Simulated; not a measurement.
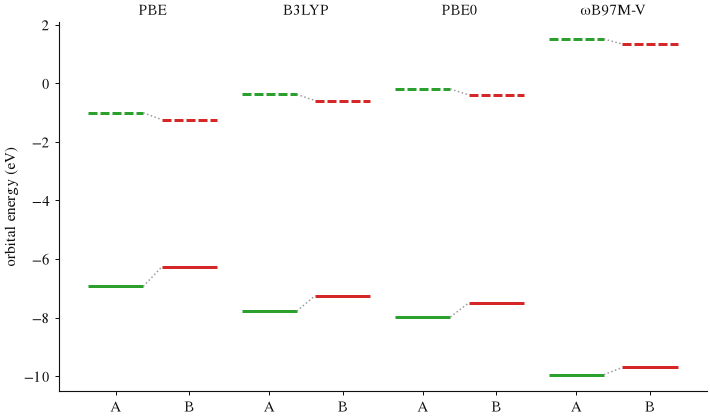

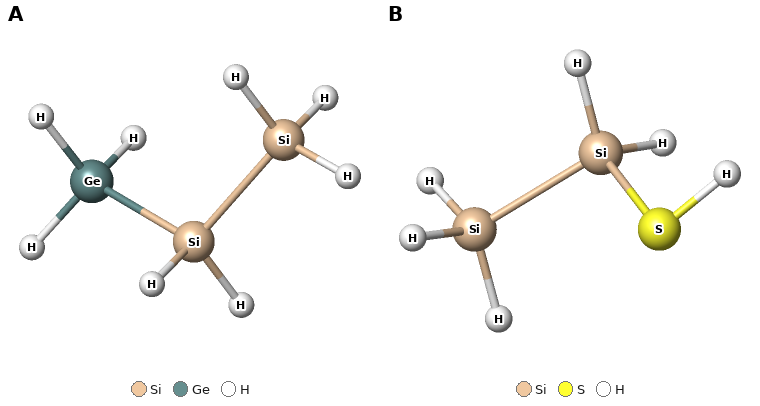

One change: A, GeSi₂H₈ (SMILES [SiH3][SiH2][GeH3]), becomes B, Si₂H₆S (SMILES [SiH3][SiH2]S). GeH₃ on Si is replaced by SH. HOMO (solid) and LUMO (dashed) computed in def2-TZVPP at PBE0-D4/def2-TZVP geometries, both minima by their frequencies, gas phase. Empty levels above zero depend strongly on the basis.

What does the change do to HOMO and LUMO?

Answer. PBE: the HOMO rises by 0.66 eV, the LUMO falls by 0.23 eV, and the separation goes from 5.92 to 5.03 eV. B3LYP: the HOMO rises by 0.53 eV, the LUMO falls by 0.21 eV, and the separation goes from 7.40 to 6.66 eV. PBE0: the HOMO rises by 0.48 eV, the LUMO falls by 0.20 eV, and the separation goes from 7.78 to 7.10 eV. ωB97M-V: the HOMO rises by 0.25 eV, the LUMO falls by 0.17 eV, and the separation goes from 11.46 to 11.04 eV.

Do the functionals agree on the effect?

Answer. They agree on the direction for both levels; the HOMO shift lies between 0.25 and 0.66 eV and the LUMO shift between −0.23 and −0.17 eV, while the separations themselves differ by up to 6.0 eV between functionals.
